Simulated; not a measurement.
# SnGe monolayer under uniaxial strain along a, the zigzag direction, with the width clamped, part 2 of 2

Wanted: the shifts of the zone-centre modes of SnGe monolayer with strain.

DFT PBEsol, scalar-relativistic, plane waves, PAW; PAW set soft_1.

So far. Step 3 (Tight relaxation): The largest force component left is 0.75 meV/Å, within the tolerances set.

## (4) Zone-centre response at rest

Phonons follow from the second derivative of the energy, found here by linear response.

The modes at rest are the reference of the series.

Contents of input.yaml:

```yaml
crystal:
  lattice:
    - [4.2995433708, 0.0, 0.0]
    - [-2.1497716854, 3.7235137838, 0.0]
    - [0.0, 0.0, 25.3]
  atoms:
    - { symbol: Ge, position: [0.3333333333, 0.6666666667, 0.4100368925] }
    - { symbol: Sn, position: [0.6666666667, 0.3333333333, 0.3804769415] }
  periodic: [true, true, false]
kpoints:
  mp_grid: { grid: [9, 9, 1] }
hamiltonian:
  xc: pbesol
  pseudopotentials: { kind: paw, paw: { folder: soft_1 }, xc_functional: pbe }
scf:
  occupations: { method: gaussian, width: 0.01 }
output:
  eigenvalues: true
phonons:
  method: dfpt
```

Started as:

```sh
$ dft run input.yaml --threads 4 --pin off --max-ram 16384MiB --backend cpu --events-out ev --progress --plain --runs-dir out
```

Numbers of over 12 decimals in the logs are rounded to 6 here.

What it wrote:

```text
[...]
Crystal: 2 atoms, lattice volume = 405.038 Å³
Basis set: ecut = 420 eV, 7903 PW (Γ), exchange–correlation on 60×60×360 points (8 copies of the dense FFT grid, shifted against one another)
Bands: 18, of which v1, the nominal top of the filled ones, is band 14 counted from 1 (13 counted from 0)
Symmetry: 6 space group operations
k-points: 25 of 81 (irreducible under 2 space group operations, time reversal used)
[...]
SCF iter  11: F=-10202.176143 eV  HF=-10202.176143 eV  |F-HF|=6.55e-11  |Δ(HF+E_count)|=  3.13e-10  Δρ=1.48e-8  dr2=6.18e-13  ethr=1.00e-12  ⟨swp⟩=11.8  Hψ=2887  notcnv=0
SCF 1 converged in 11 iterations: F = -10202.176143 eV  dr2 = 6.18e-13
[...]
DFPT response loops at Γ: preconditioner auto → none (the input reference at scf.mixing.eps_inf says where Resta's filter doesn't serve); β = 0.50; Broyden in place of MSR1
SCF converged after 11 iterations
Free energy (F): -10202.176143 eV
[...]
Internal energy: -10202.176143 eV  (E = F + TS)
E sigma→0 (E₀):  -10202.176143 eV
Fermi energy:    -4.412238 eV
[...]
--- Band table (eV; the first three rows and the last of 25) ---
  k-point 0: bands = [... 10 lower, -14.8322, -7.7243, -4.7224, -4.7224, -4.0279, -2.1616, -0.7518, -0.7518]
  k-point 1: bands = [... 10 lower, -14.7107, -7.8588, -5.8297, -4.9722, -2.9388, -2.1133, -0.8737, -0.3076]
  k-point 2: bands = [... 10 lower, -14.3525, -8.6722, -6.3243, -5.4665, -2.7005, -2.1622, -0.3012, 0.3112]
  k-point 24: bands = [... 10 lower, -13.4579, -10.3598, -6.9733, -5.6376, -3.1421, -0.6374, -0.2294, 0.5343]
--- Phonons (Γ-DFPT): 4 representative perturbations + reference, on 25 of 81 k-points (Σ response iterations 14) ---
  k mesh reduced under 2 symmetry operations, with k and −k counted as one. Each operation leaves every solved perturbation unchanged. A smaller set is not used because it would not reduce the number of displacements times k-points to solve
  ASR residual: 6.466e-5 → 0.000e0 eV/Å²; symmetrization residual: 1.856e-5 eV/Å²
  ASR residual per site (eV/Å²): 3.08e-5 6.47e-5
  Γ frequencies (cm⁻¹): 0.00 0.00 0.00 142.59 235.22 235.22
  non-analytic LO–TO correction: not included (Born effective charges unavailable; polar crystals: no LO–TO splitting at Γ)
```

Elapsed: 26 s, on 4 threads of Arm Neoverse V1, shared host; peak memory 1.2 GiB; 98 s of CPU time.

Numbers from this step:

* sum-rule residual before enforcement: 6.47e-5 eV/Å²
* point group: 3m
* highest optical mode at the zone centre (no LO-TO term): 235.2 cm⁻¹
* lowest optical zone-centre mode: 142.6 cm⁻¹

Without the LO-TO term. Patterns of degenerate modes are one choice out of their space. Modes at Γ, with each element's share of the kinetic energy:

```
mode  frequency (cm⁻¹)  symmetry  Ge %  Sn %
   1               0.0  acoustic    38    62
   2               0.0  acoustic    38    62
   3               0.0  acoustic    38    62
   4             142.6        A1    62    38
   5             235.2         E    62    38
   6             235.2         E    62    38
```

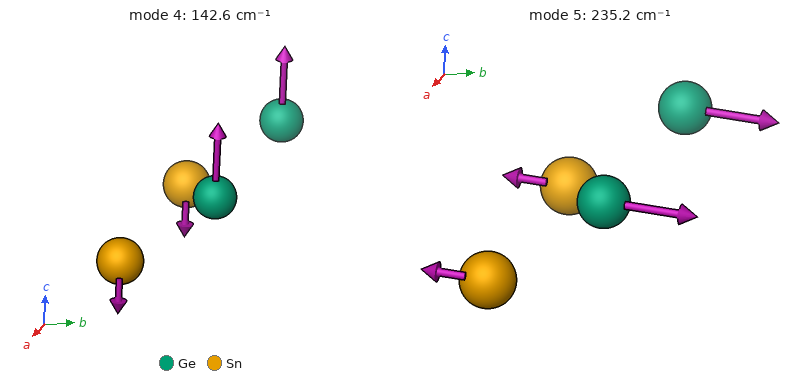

Displacement patterns of modes 4 and 5 at Γ; arrows are exaggerated. 2×1×1 cells are drawn.

Before it was imposed, the acoustic sum rule was missed by 6.5e-5 eV/Å². Small misses are needed for a sound result but don't prove that mesh and cutoff are converged. The lowest optical mode is real, 143 cm⁻¹.

## (5) Relaxation of a member: uniaxial strain of +4 % along a, the zigzag direction, with the width clamped

The cell takes a uniaxial strain of +4 % along a, the zigzag direction, with the width clamped. The cell is held, and the atoms relax in it.

input.yaml, the sections that differ from step 4:

```yaml
crystal:
  lattice:
    - [4.4715251056, 0.0, 0.0]
    - [-2.2357625528, 3.7235137838, 0.0]
    - [0.0, 0.0, 25.3]
  atoms:
    - { symbol: Ge, position: [0.3318079247, 0.6636158495, 0.4095459972] }
    - { symbol: Sn, position: [0.6681920753, 0.3363841505, 0.3809678368] }
  periodic: [true, true, false]
output:
  forces: true
  stress: true
  eigenvalues: true
relax:
  adjacent_minimum: "off"
  f_tol: 0.001
  max_steps: 60
# kpoints, hamiltonian, scf: as in step 4
# phonons: removed
```

What it wrote:

```text
[...]
° read free of the cell's end (the report's vacuum.weakly_bound_levels)
--- Relaxed structure (4 steps of the walk, 4 accepted, 0 SCFs on fresh bases) ---
  F+E_penalty+E_count = -10202.14638488 eV   max|allowed force component| = 3.392e-4 eV/Å
  cell:  # Å, volume = 421.2396 Å³
    - [4.4715251056, 0.0, 0.0]
    - [-2.2357625528, 3.7235137838, 0.0]
    - [0.0, 0.0, 25.3]
  atoms:
    - { symbol: Ge, position: [0.331332, 0.662663, 0.409411] }
    - { symbol: Sn, position: [0.668668, 0.337337, 0.381103] }
[key lines of the parts left out:]
SCF converged after 4 iterations
Free energy (F): -10202.146385 eV
Fermi energy:    -4.478378 eV
P = ½ c Tr σ = -0.9938 N/m
```

The job ended after 22 s (4 threads; peak memory 0.74 GiB).

Hardly anything moved in the relaxation; the energy changed by under 0.2 meV an atom.

This step gave:

```
gap on the k-mesh : 0.07378 eV
area per atom     : 8.325 Å²
```

The largest force component left is 0.34 meV/Å.

## (6) Modes of this member: uniaxial strain of +4 % along a, the zigzag direction, with the width clamped

The zone-centre modes follow for uniaxial strain of +4 % along a, the zigzag direction, with the width clamped.

input.yaml, the sections that differ from step 5:

```yaml
crystal:
  lattice:
    - [4.4715251056, 0.0, 0.0]
    - [-2.2357625528, 3.7235137838, 0.0]
    - [0.0, 0.0, 25.3]
  atoms:
    - { symbol: Ge, position: [0.3313316161, 0.6626632322, 0.4094105915] }
    - { symbol: Sn, position: [0.6686683839, 0.3373367678, 0.3811032425] }
  periodic: [true, true, false]
output:
  eigenvalues: true
phonons:
  method: dfpt
# kpoints, hamiltonian, scf: as in step 5
# relax: removed
```

What it wrote:

```text
zone centre: on kpoints.mp_grid the ground state, and the responses unless they are solved on pairs of k-points, stand on 25 of the mesh's 81 k-points, reduced under 2 symmetry operations, with k and −k counted as one. Each operation leaves every solved displacement unchanged or reverses it
[...]
Crystal: 2 atoms, lattice volume = 421.240 Å³
Basis set: ecut = 420 eV, 8271 PW (Γ), exchange–correlation on 60×60×360 points (8 copies of the dense FFT grid, shifted against one another)
Bands: 18, of which v1, the nominal top of the filled ones, is band 14 counted from 1 (13 counted from 0)
Symmetry: 2 space group operations
k-points: 25 of 81 (time reversal used)
[...]
SCF iter  12: F=-10202.146385 eV  HF=-10202.146385 eV  |F-HF|=1.24e-10  |Δ(HF+E_count)|=  1.71e-10  Δρ=2.66e-8  dr2=6.00e-12  ethr=1.00e-12  ⟨swp⟩=8.6  Hψ=3311  notcnv=0
SCF 1 converged in 12 iterations: F = -10202.146385 eV  dr2 = 6.00e-12
[...]
SCF converged after 12 iterations
Free energy (F): -10202.146385 eV
[...]
Internal energy: -10202.146385 eV  (E = F + TS)
E sigma→0 (E₀):  -10202.146385 eV
Fermi energy:    -4.478349 eV
[...]
--- Band table (eV; the first three rows and the last of 25) ---
  k-point 0: bands = [... 10 lower, -14.6827, -7.7091, -5.0140, -4.7480, -4.4419, -2.1000 (-2.1000°), -1.0124, -0.8522]
  k-point 1: bands = [... 10 lower, -14.5627, -7.8868, -5.8284, -5.2584, -3.3574, -2.0710, -0.9913, -0.5700]
  k-point 2: bands = [... 10 lower, -14.2091, -8.7281, -6.2182, -5.7434, -3.1269, -2.1567, -0.4282, 0.3025]
  k-point 24: bands = [... 10 lower, -13.4347, -10.4181, -6.9277, -5.6022, -3.1814, -0.7439, -0.2347, 0.4731]
  ° read free of the cell's end (the report's vacuum.weakly_bound_levels)
[...]
ASR residual: 5.874e-5 → 0.000e0 eV/Å²; symmetrization residual: 1.384e-5 eV/Å²
  ASR residual per site (eV/Å²): 1.96e-5 5.87e-5
  Γ frequencies (cm⁻¹): 0.00 0.00 0.00 139.28 217.89 224.16
[...]
```

Elapsed: 41 s, on 4 threads; peak memory 1.2 GiB.

Numbers from this step:

```
sum-rule residual before enforcement                    : 5.87e-5 eV/Å²
point group                                             : m
highest optical mode at the zone centre (no LO-TO term) : 224.2 cm⁻¹
lowest optical zone-centre mode                         : 139.3 cm⁻¹
```

Without the LO-TO term. Patterns of degenerate modes are one choice out of their space. The modes at Γ (shares of kinetic energy by element, %):

```
mode  frequency (cm⁻¹)  symmetry  Ge %  Sn %
   1               0.0  acoustic    38    62
   2               0.0  acoustic    38    62
   3               0.0  acoustic    38    62
   4             139.3        A'    62    38
   5             217.9       A''    62    38
   6             224.2        A'    62    38
```

The lowest optical mode is real, 139 cm⁻¹, and the highest lies at 224.2 cm⁻¹.

For the highest optical mode at the zone centre (no LO-TO term), step 4 gave 235 cm⁻¹; this run, with strain 4 %, gives 224 cm⁻¹ (-5 %).

## (7) Relaxation of a member: uniaxial strain of -3 % along a, the zigzag direction, with the width clamped

The cell takes a uniaxial strain of -3 % along a, the zigzag direction, with the width clamped. The cell is held, and the atoms relax in it.

input.yaml, the sections that differ from step 6:

```yaml
crystal:
  lattice:
    - [4.1705570697, 0.0, 0.0]
    - [-2.0852785348, 3.7235137838, 0.0]
    - [0.0, 0.0, 25.3]
  atoms:
    - { symbol: Ge, position: [0.3344281517, 0.6688563034, 0.4104237104] }
    - { symbol: Sn, position: [0.6655718483, 0.3311436966, 0.3800901236] }
  periodic: [true, true, false]
output:
  forces: true
  stress: true
  eigenvalues: true
relax:
  adjacent_minimum: "off"
  f_tol: 0.001
  max_steps: 60
# kpoints, hamiltonian, scf: as in step 6
# phonons: removed
```

What it wrote:

```text
[...]
Crystal: 2 atoms, lattice volume = 392.887 Å³
Basis set: ecut = 420 eV, 7623 PW (Γ), exchange–correlation on 60×60×360 points (8 copies of the dense FFT grid, shifted against one another)
Bands: 18, of which v1, the nominal top of the filled ones, is band 14 counted from 1 (13 counted from 0)
Symmetry: 2 space group operations
[...]
--- Relaxed structure (4 steps of the walk, 4 accepted, 0 SCFs on fresh bases) ---
  F+E_penalty+E_count = -10202.15712722 eV   max|allowed force component| = 3.695e-4 eV/Å
  cell:  # Å, volume = 392.8869 Å³
    - [4.1705570697, -2.8001548784549286e-11, 0.0]
    - [-2.085278534825, 3.723514, 0.0]
    - [0.0, 0.0, 25.3]
  atoms:
    - { symbol: Ge, position: [0.334999, 0.669999, 0.410642] }
    - { symbol: Sn, position: [0.665001, 0.330001, 0.379872] }
[key lines of the parts left out:]
SCF converged after 4 iterations
Free energy (F): -10202.157127 eV
Fermi energy:    -4.358775 eV
P = ½ c Tr σ = 0.8938 N/m
```

The job ended after 21 s (4 threads; peak memory 0.72 GiB).

The steps of the relaxation:

```
step  energy less that of the first step (eV)  largest force component (eV/Å)
   1                                   0.0000                          0.0870
   2                                  -0.0005                          0.0414
   3                                  -0.0006                          0.0004
   4                                  -0.0006                          0.0004
```

Forces are held to the 2 operations that the run works with; a distortion that breaks them can't arise in this run.

The relaxed structure:

```cif
data_structure
_symmetry_space_group_name_H-M 'P 1'
_symmetry_Int_Tables_number 1
_cell_length_a 4.1706
_cell_length_b 4.2677
_cell_length_c 25.3000
_cell_angle_alpha 90.000
_cell_angle_beta 90.000
_cell_angle_gamma 119.250
_cell_volume 392.89
loop_
_atom_site_label
_atom_site_type_symbol
_atom_site_fract_x
_atom_site_fract_y
_atom_site_fract_z
_atom_site_occupancy
Ge1 Ge 0.33500 0.67000 0.41064 1
Sn2 Sn 0.66500 0.33000 0.37987 1
```

This step gave:

| Item | Value |
| --- | --- |
| gap on the k-mesh | 0.1296 eV |
| area per atom | 7.765 Å² |

The largest force component left is 0.37 meV/Å.

## (8) Zone-centre modes of the member: uniaxial strain of -3 % along a, the zigzag direction, with the width clamped

The zone-centre modes follow for uniaxial strain of -3 % along a, the zigzag direction, with the width clamped.

input.yaml, the sections that differ from step 7:

```yaml
crystal:
  lattice:
    - [4.1705570697, 0.0, 0.0]
    - [-2.0852785348, 3.7235137838, 0.0]
    - [0.0, 0.0, 25.3]
  atoms:
    - { symbol: Ge, position: [0.3349994416, 0.6699988831, 0.4106416266] }
    - { symbol: Sn, position: [0.6650005584, 0.3300011169, 0.3798722074] }
  periodic: [true, true, false]
output:
  eigenvalues: true
phonons:
  method: dfpt
# kpoints, hamiltonian, scf: as in step 7
# relax: removed
```

What it wrote:

```text
[...]
Crystal: 2 atoms, lattice volume = 392.887 Å³
Basis set: ecut = 420 eV, 7623 PW (Γ), exchange–correlation on 60×60×360 points (8 copies of the dense FFT grid, shifted against one another)
Bands: 18, of which v1, the nominal top of the filled ones, is band 14 counted from 1 (13 counted from 0)
Symmetry: 2 space group operations
k-points: 25 of 81 (time reversal used)
[...]
k-point 2: bands = [... 10 lower, -14.4438, -8.6446, -6.3973, -5.1830, -2.4423, -2.0569, -0.2167, 0.3162]
  k-point 24: bands = [... 10 lower, -13.4490, -10.2787, -6.9857, -5.6566, -3.1049, -0.5368, -0.2331, 0.5670]
[...]
ASR residual: 6.651e-5 → 0.000e0 eV/Å²; symmetrization residual: 1.564e-5 eV/Å²
  ASR residual per site (eV/Å²): 1.54e-5 6.65e-5
  Γ frequencies (cm⁻¹): 0.00 0.00 0.00 146.51 245.00 245.98
[...]
[key lines of the parts left out:]
SCF converged after 13 iterations
Free energy (F): -10202.157127 eV
Fermi energy:    -4.358797 eV
```

Elapsed: 36 s, on 4 threads; peak memory 1.2 GiB.

This step gave:

| Quantity | Value |
| --- | --- |
| sum-rule residual before enforcement | 6.65e-5 eV/Å² |
| highest optical mode at the zone centre (no LO-TO term) | 246.0 cm⁻¹ |
| lowest optical zone-centre mode | 146.5 cm⁻¹ |

Without the LO-TO term. Patterns of degenerate modes are one choice out of their space. Modes at Γ, with each element's share of the kinetic energy:

```
mode  frequency (cm⁻¹)  symmetry  Ge %  Sn %
   1               0.0  acoustic    38    62
   2               0.0  acoustic    38    62
   3               0.0  acoustic    38    62
   4             146.5        A'    62    38
   5             245.0        A'    62    38
   6             246.0       A''    62    38
```

The lowest optical mode is real, 147 cm⁻¹, and the highest lies at 246.0 cm⁻¹.

Between step 4 and this run (strain -3 %) the value for the highest optical mode at the zone centre (no LO-TO term) moves from 235 cm⁻¹ to 246 cm⁻¹ (+5 %).

## (9) The series together

The members are set side by side, also those not shown above.

Energies are extrapolated to zero smearing, and E0 is that at rest; members with a gap under 0.05 eV are left out; the cell is clamped and the atoms are relaxed; all runs use 9×9×1 k points and Gaussian smearing of 0.01 eV. State of the crystal along the series:

```
strain (%)  E - E0 (meV/atom)  gap on mesh (eV)
        -3              9.508            0.1296
        -2              4.158            0.2262
        -1              1.023             0.221
         0                  0             0.217
         1             0.9791            0.2143
         2              3.857             0.213
         3              8.526             0.171
         4              14.88           0.07378
```

Optical modes are counted from below at rest and tracked from member to member by their patterns, and modes that stay within 0.3 cm⁻¹ of each other stand once; labels, where given, are those at rest, then, where named, those of the strained cell; members with a gap under 0.05 eV are left out; the cell is clamped and the atoms are relaxed; all runs use 9×9×1 k points and Gaussian smearing of 0.01 eV. Optical modes along the series:

```
strain (%)  optical mode 1 A1 to A' (cm⁻¹)  optical mode 2 E to A'' single part (cm⁻¹)  optical mode 3 E to A' single part (cm⁻¹)
        -3                           146.5                                         246                                        245
        -2                             145                                       242.7                                      241.7
        -1                           143.7                                       239.1                                      238.4
         0                           142.6                                       235.2                                      235.2
         1                           141.5                                       231.2                                      232.2
         2                           140.7                                       226.9                                      229.4
         3                           139.9                                       222.5                                      226.7
         4                           139.3                                       217.9                                      224.2
```

Value and slope at zero strain of a cubic (a lower polynomial where under five rows exist) through the rows within 2 % of rest. Slopes at rest:

```
                               mode  frequency (cm⁻¹)  shift per percent of strain (cm⁻¹)
            optical mode 1 A1 to A'             142.6                               -1.09
optical mode 2 E to A'' single part             235.2                               -3.97
 optical mode 3 E to A' single part             235.2                                -3.1
```

## (10) What came out

- members: 8
- highest optical mode at the zone centre (no LO-TO term), at rest: 235.2 cm⁻¹
- optical mode 1 A1 to A', shift per percent: -1.09 cm⁻¹
- optical mode 2 E to A'' single part, shift per percent: -3.97 cm⁻¹
- optical mode 3 E to A' single part, shift per percent: -3.10 cm⁻¹

**Reading.** The strain lowers the symmetry: the level at 235.2 cm⁻¹ splits, into 217.9 and 224.2 cm⁻¹ at +4 %. The fastest shift in the table of slopes is -4.0 cm⁻¹ for each percent (optical mode 2 E to A'' single part). The width is clamped, so the contraction across the strain that a free sheet shows is left out. At strain (%) 5 the gap on the mesh is under 0.05 eV, where mesh and smearing no longer suit, so this member is left out. These are harmonic frequencies at zero temperature: anharmonic shifts, linewidths and thermal expansion are left out. Spin-orbit coupling is left out, which can matter for the heavy elements here. The starting cell was built on a prototype and not taken from a measurement. The PAW files were made for PBE; the program adapts parts of them to the functional of the run, but their partial waves stay those of PBE, an approximation that was not tested in this session. Only the zone centre was solved, so an instability at another wavevector cannot show here. In a sheet the LO-TO splitting vanishes at the zone centre, so no such term is missing here.

[Logs are printed without paths, hosts, clocks, repeated set-up lines and the standing remarks that a program may print on its own settings, such as how far it seeks lower states.]

[Hosts, paths, dates, database ids (printed as entryN), source tags and the programs' standing remarks are cut or masked in the printed files.]
